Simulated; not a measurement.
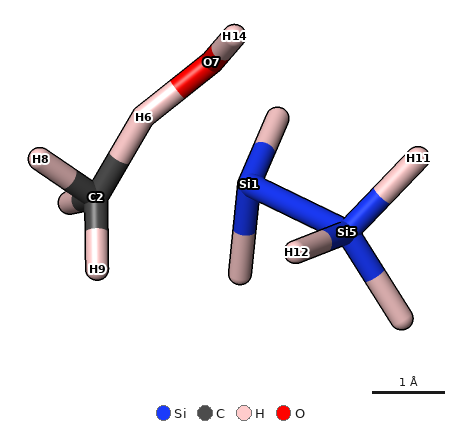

This is the input geometry for a constrained relaxation of CH10OSi2. The picture is a stick view, seen at a tilt.

The reaction that was planned forms Si1–O7, C2–H6 and breaks Si1–C2, H6–O7 (atoms numbered from 1 in input order).

Theory: RKS PBE0-D4/def2-SVP.

Input
```yaml
crystal:
  periodic: [false, false, false]
  atoms:
    - {symbol: Si, position_ang: [-0.741200, -0.360200, -0.338500]}
    - {symbol: C, position_ang: [0.806700, -1.474800, 0.708600]}
    - {symbol: H, position_ang: [-0.607000, -1.363600, -1.448000]}
    - {symbol: H, position_ang: [-2.125000, -0.660100, 0.022400]}
    - {symbol: Si, position_ang: [-0.030500, 1.607900, -1.303100]}
    - {symbol: H, position_ang: [0.164200, -0.460400, 1.370800]}
    - {symbol: O, position_ang: [-0.684000, 0.412700, 1.514800]}
    - {symbol: H, position_ang: [1.346800, -1.436400, 1.666200]}
    - {symbol: H, position_ang: [1.583900, -1.397200, -0.045300]}
    - {symbol: H, position_ang: [0.377700, -2.469100, 0.661200]}
    - {symbol: H, position_ang: [-0.864700, 2.749800, -0.910600]}
    - {symbol: H, position_ang: [1.340700, 1.995000, -0.933800]}
    - {symbol: H, position_ang: [-0.072400, 1.548600, -2.762900]}
    - {symbol: H, position_ang: [-0.495300, 1.308000, 1.798200]}
basis:
  gaussian: {orbitals: def2-SVP}
hamiltonian: {xc: pbe0, dispersion: d4}
relax: {f_tol: 0.04, max_steps: 150, escape_saddle: false, constraints: [{distance: [0, 6]}, {distance: [1, 5]}, {distance: [0, 1]}, {distance: [5, 6]}]}
```

Run as
```bash
dft run in.yaml --threads 8 --pin off --events-out ev --progress --plain --max-ram 19148MiB
```

**Where does the constrained relaxation end?**

The energy falls by 17.6 kJ/mol in 9 geometry steps. The largest force component left free by the constraints goes from 0.7 to 0.035 eV/Å. The atom that moves furthest after the best rigid fit is H13 (0.32 Å). Largest moves by element: H 0.32 Å, Si 0.06 Å, C 0.06 Å, O 0.04 Å. Among the contacts that change: Si1–H6 1.937 → 1.893 Å, Si1–Si5 2.304 → 2.348 Å, Si5–H13 1.462 → 1.496 Å, Si5–H11 1.468 → 1.501 Å. Bond angles that change, for instance: H6–O7–H14 124.3° → 115.2°, Si1–Si5–H12 114.0° → 107.8°, H4–Si1–Si5 124.8° → 119.9°. The run took 11 s on 8 threads of Arm Neoverse V1, on a shared host.

Step by step:

| step | E − E(0), kJ/mol | largest force component, eV/Å |
| --- | --- | --- |
| 0 | 0.00 | 0.6973 |
| 1 | -13.85 | 0.2143 |
| 2 | -15.70 | 0.1275 |
| 3 | -16.57 | 0.1614 |
| 4 | -16.96 | 0.1980 |
| 5 | -17.17 | 0.1033 |
| 6 | -17.49 | 0.0441 |
| 7 | -17.56 | 0.0415 |
| 8 | -17.61 | 0.0610 |
| 9 | -17.64 | 0.0355 |

Final geometry:

```xyz
14

Si   -0.7342   -0.4053   -0.3289
C     0.8073   -1.4854    0.7628
H    -0.4008   -1.3560   -1.4676
H    -2.1815   -0.7102   -0.1351
Si   -0.0874    1.6325   -1.2992
H     0.1645   -0.4187    1.3367
O    -0.7177    0.4157    1.5044
H     1.2470   -1.4020    1.7782
H     1.6377   -1.3903    0.0499
H     0.3802   -2.4968    0.7043
H    -0.7363    2.8045   -0.6226
H     1.3940    1.7873   -1.0977
H    -0.3622    1.6957   -2.7687
H    -0.4108    1.3292    1.5836
```

After the run, drawn alike:

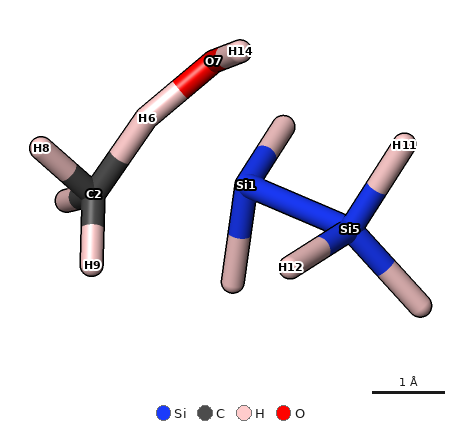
